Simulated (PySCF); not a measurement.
## Run report: C3H6OSi, NMR shielding calculation

- system: C3H6OSi
- method: GIAO PBE0/pcSseg-1 NMR shielding, non-relativistic, gas phase (PySCF 2.14.0)

The geometry comes from this level: GFN2-xTB. Figures and captions count atoms from 1; the log counts them from 0 in places.

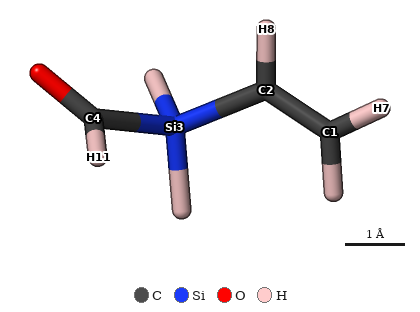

*The input geometry (stick view, seen at a tilt; atoms are numbered from 1 in the order of the input).*

Bond lengths as drawn: C–C 1.33 Å, C–H 1.08 to 1.11 Å, C–O 1.20 Å, C–Si 1.88 to 1.92 Å and H–Si 1.46 to 1.47 Å.

## The input
```
{"job": {"kind": "nmr", "xc": "PBE0", "basis": "pcSseg-1"}, "charge": 0, "multiplicity": 1}
C     -1.781048     0.772480    -0.713148
C     -1.067146     0.060991     0.147093
Si     0.562218    -0.798040    -0.246331
C      1.877634     0.031591     0.886107
O      2.434914    -0.520623     1.799720
H     -1.467466     0.907772    -1.735455
H     -2.710671     1.249158    -0.441071
H     -1.442555    -0.038855     1.160125
H      0.973697    -0.536956    -1.628608
H      0.505126    -2.223436     0.069517
H      2.120721     1.098589     0.676087
```

The first line tells a small driver script what to run in PySCF; the rest is the geometry in Å.

Run on 1 CPU thread, shared host.

Run as:
```bash
OMP_NUM_THREADS=1 python <driver script> task.json out
```

## What the program printed
```
coarse grid: 9688 points
cycle   1  E = -482.0550100347  dE =  4.560e-01  |g| = 7.413e-01  |ddm| = 2.946e+00
cycle   2  E = -481.6744478542  dE =  3.806e-01  |g| = 1.566e+00  |ddm| = 1.675e+00
cycle   3  E = -482.1654980374  dE = -4.911e-01  |g| = 1.231e-01  |ddm| = 1.274e+00
cycle   4  E = -482.1685638388  dE = -3.066e-03  |g| = 6.040e-02  |ddm| = 1.414e-01
cycle   5  E = -482.1694160681  dE = -8.522e-04  |g| = 1.558e-02  |ddm| = 5.221e-02
cycle   6  E = -482.1694675886  dE = -5.152e-05  |g| = 6.066e-03  |ddm| = 1.353e-02
cycle   7  E = -482.1694764611  dE = -8.872e-06  |g| = 1.352e-03  |ddm| = 4.965e-03
final grid: 88992 points
cycle   8  E = -482.2092833590  dE = -3.035e-07  |g| = 1.164e-02  |ddm| = 1.697e-02
cycle   9  E = -482.2092134865  dE =  6.987e-05  |g| = 2.251e-02  |ddm| = 1.980e-02
cycle  10  E = -482.2093091660  dE = -9.568e-05  |g| = 2.075e-03  |ddm| = 1.359e-02
cycle  11  E = -482.2093101917  dE = -1.026e-06  |g| = 1.904e-04  |ddm| = 1.555e-03
cycle  12  E = -482.2093101977  dE = -5.997e-09  |g| = 1.167e-04  |ddm| = 2.614e-04
cycle  13  E = -482.2093102011  dE = -3.469e-09  |g| = 2.705e-05  |ddm| = 1.085e-04
cycle  14  E = -482.2093102013  dE = -1.839e-10  |g| = 7.382e-06  |ddm| = 2.975e-05
```

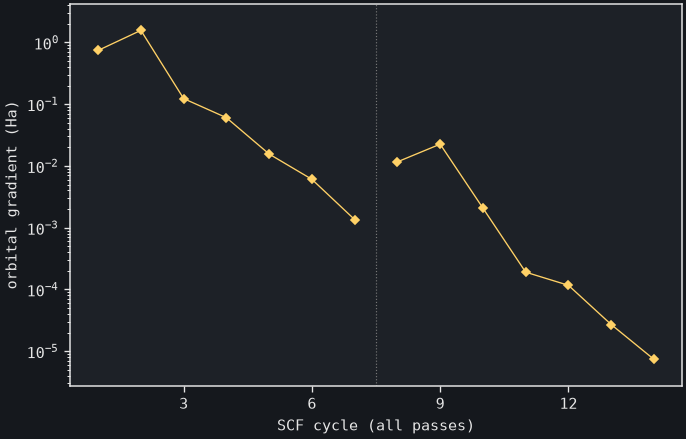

*Convergence of the self-consistent field: orbital gradient against the SCF cycle. The dotted line marks the change from a coarse to the final integration grid.*

The first 7 cycles use a coarse grid, the final grid takes over at cycle 8, and the field converges after 14 cycles in all.

```
converged SCF energy = -482.2093102013

GIAO shielding tensors (ppm)
atom      isotropic    diamagn.    paramagn.     s11        s22        s33       span
  0 C       38.761     253.568    -214.807    -86.676     41.557    161.402    248.077
  1 C       50.647     261.322    -210.675    -65.678     39.576    178.045    243.723
  2 Si     400.590     881.147    -480.557    383.380    393.940    424.449     41.070
  3 C      -56.535     254.061    -310.596   -175.364    -85.194     90.954    266.319
  4 O     -617.462     397.082   -1014.544  -1694.432   -554.490    396.536   2090.968
  5 H       25.228      31.329      -6.101     21.771     24.984     28.929      7.158
  6 H       25.051      29.167      -4.115     21.987     24.721     28.446      6.459
  7 H       25.372      31.907      -6.535     23.787     24.907     27.423      3.636
  8 H       27.154      29.664      -2.510     24.623     26.230     30.610      5.986
  9 H       27.465      29.057      -1.592     24.972     25.455     31.967      6.995
 10 H       19.492      28.941      -9.449     14.045     20.456     23.975      9.930
```

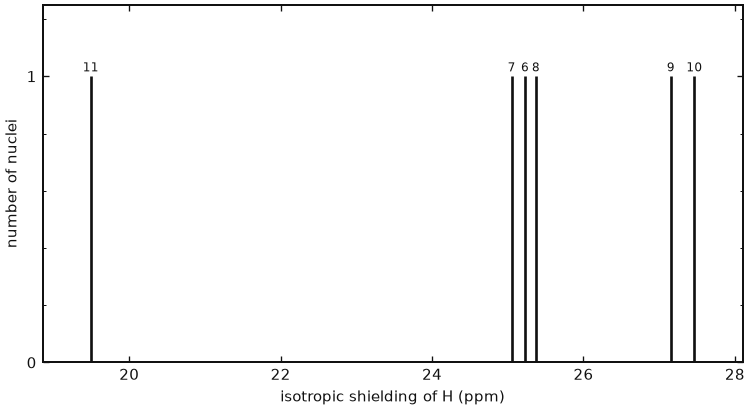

*Isotropic shieldings of the hydrogen nuclei in this fixed geometry, labelled by atom number; shielding grows to the right, so chemical shift grows to the left.*

The least shielded is H11 (19.5 ppm), the most shielded H10 (27.5 ppm).

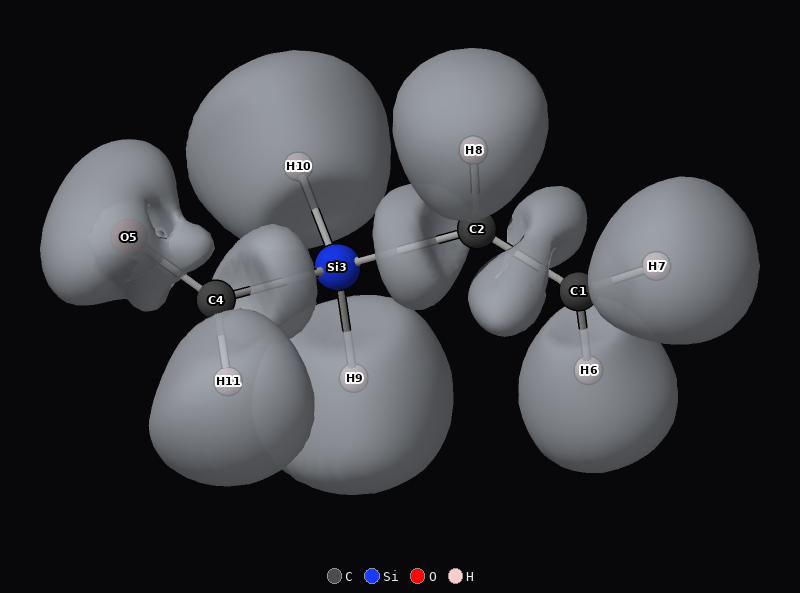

*Isosurface of the ELF at 0.75 (grey), seen from the side. Core shells and regions of very low density are left out.*

Profiles from the grid: C–O (1.20 Å): the ELF peaks at about 0.85 between the atoms (a multiple bond by its length, whose ELF region spreads away from the axis). C–C (1.33 Å): the ELF peaks at about 0.90 between the atoms (a multiple bond by its length, whose ELF region spreads away from the axis).

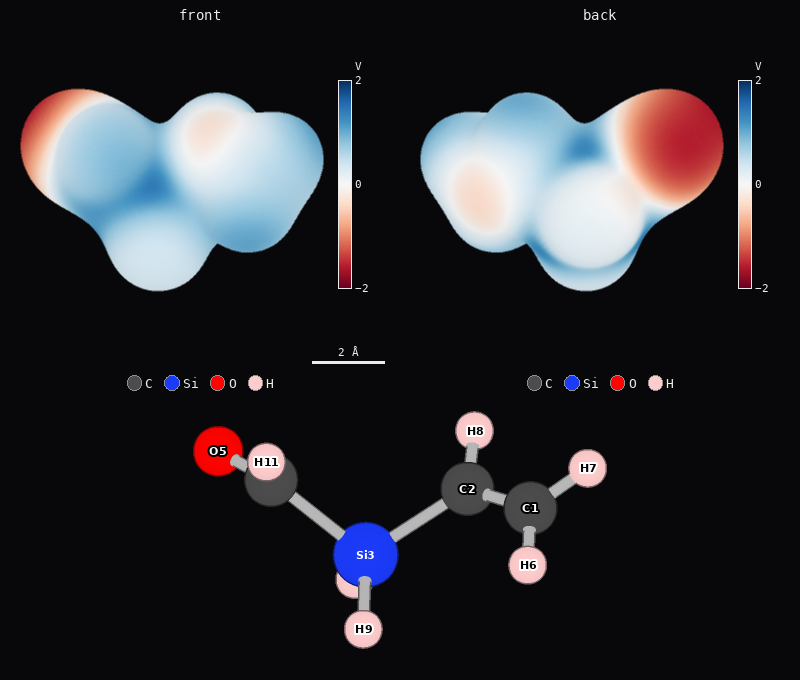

*The electrostatic potential painted on the density surface at 0.002 e/bohr³, seen at a tilt and from behind; the colour scale runs from red (negative) to blue (positive). The bare structure is drawn below in the same view.*

Its dipole moment is 2.89 D.

## Results in brief

```tsv
quantity	value
outcome	converged
total energy	−482.209310 hartree
HOMO	−6.85 eV
LUMO	−1.50 eV
dipole moment	2.89 D
isotropic shielding, C	−56.5 to 50.6 ppm
isotropic shielding, Si	400.6 ppm
isotropic shielding, O	−617.5 ppm
isotropic shielding, H	19.5 to 27.5 ppm
wall time	13 s
peak memory	0.57 GiB
```

Hardware: one thread of AMD EPYC 7B13. The machine was shared with other jobs.
